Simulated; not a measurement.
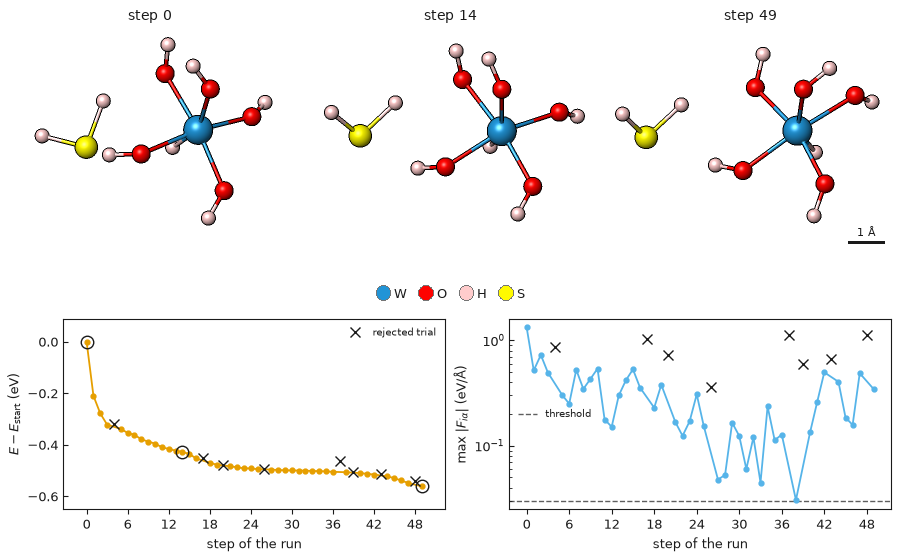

Frames of a relaxation of WH₈SO₅, marked on the history of the run. Style: ball-and-stick. Shown at a tilt.

The run was meant to prepare an end point of a later path (reaction) calculation, from a guessed geometry; whether the relaxed structure still is that end point isn't judged here.

Level of theory: RHF/def2-SVP. Set-up: no spin polarisation; force threshold 0.03 eV/Å; at most 50 steps.

**Describe the path.**

The relaxation stopped without meeting its thresholds, so the last structure isn't shown to be converged. It used up its limit of 50 steps. After 41 accepted moves (49 points after the start) the energy has fallen by 0.561 eV. Largest force component: 1.3 eV/Å at the start, 0.34 eV/Å at the end. The line search rejected the trial steps at points 4, 17, 20, 26, 37, 39, 43, 48 of the run, counted from 0. An H atom moves most after the best rigid fit: 1.34 Å. By element the largest moves are H 1.34 Å, S 1.20 Å, O 0.91 Å, W 0.10 Å. Near-neighbour distances that change, for instance: O–W 1.850 → 1.941 Å, H–S 1.371 → 1.336 Å, O–W 1.952 → 1.917 Å, O–W 1.907 → 1.890 Å. Among the angles between lasting bonds that change: W–O–H 148.4° → 121.2°, O–W–O 93.0° → 119.2°, O–W–O 100.0° → 78.7°. The run took 4 min on 4 threads of Intel(R) Xeon(R) Platinum 8259CL CPU @ 2.50GHz (Skylake/Cascade Lake) (shared host), peak memory 0.51 GiB. From step 0 to 14: an H atom moves most (1.23 Å), energy −0.427 eV. From step 14 to 49: an H atom moves most (1.20 Å), energy −0.133 eV.

Limits of the set-up: the start holds two separate molecules, 2.2 Å apart at their closest, whose relative position is a soft coordinate and is computed without a dispersion correction; Hartree-Fock leaves out electron correlation.
